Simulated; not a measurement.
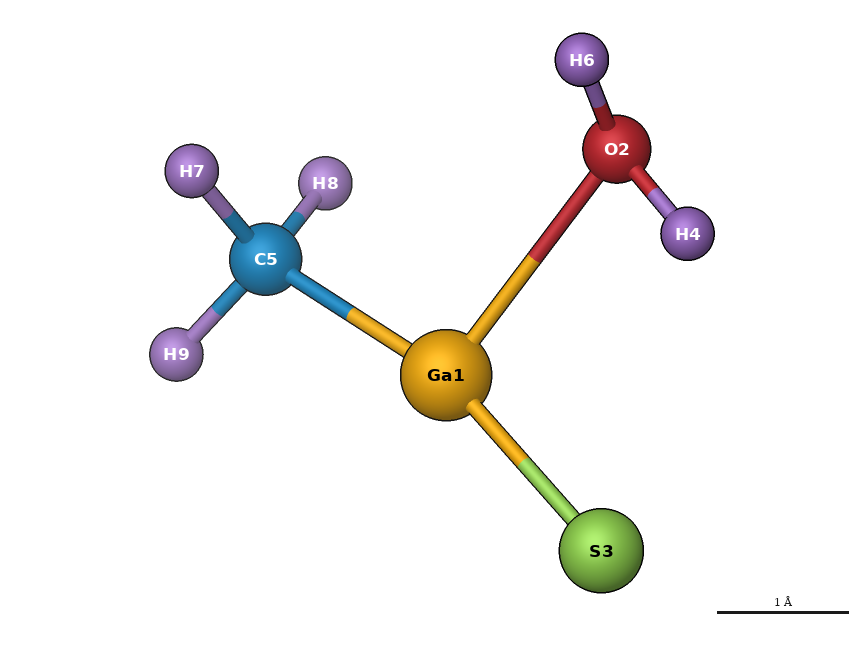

Atoms carry their numbers in the input. The computed structure is the end point of a PBE0-D4/def2-TZVP optimisation.

Give these bond angles: O2–Ga1–S3, O2–Ga1–C5, S3–Ga1–C5, Ga1–O2–H4, Ga1–O2–H6, Ga1–C5–H7, Ga1–C5–H8, Ga1–C5–H9.

```csv
angle,degrees
O2–Ga1–S3,92.9
O2–Ga1–C5,101.1
S3–Ga1–C5,166.0
Ga1–O2–H4,86.2
Ga1–O2–H6,123.1
Ga1–C5–H7,110.0
Ga1–C5–H8,109.5
Ga1–C5–H9,110.5
```

Timing: the PBE0-D4/def2-TZVP run behind this (9 atoms in its input) needed 1.9 min of wall time on 4 threads of AMD EPYC. The host was shared, and the program was a development build.
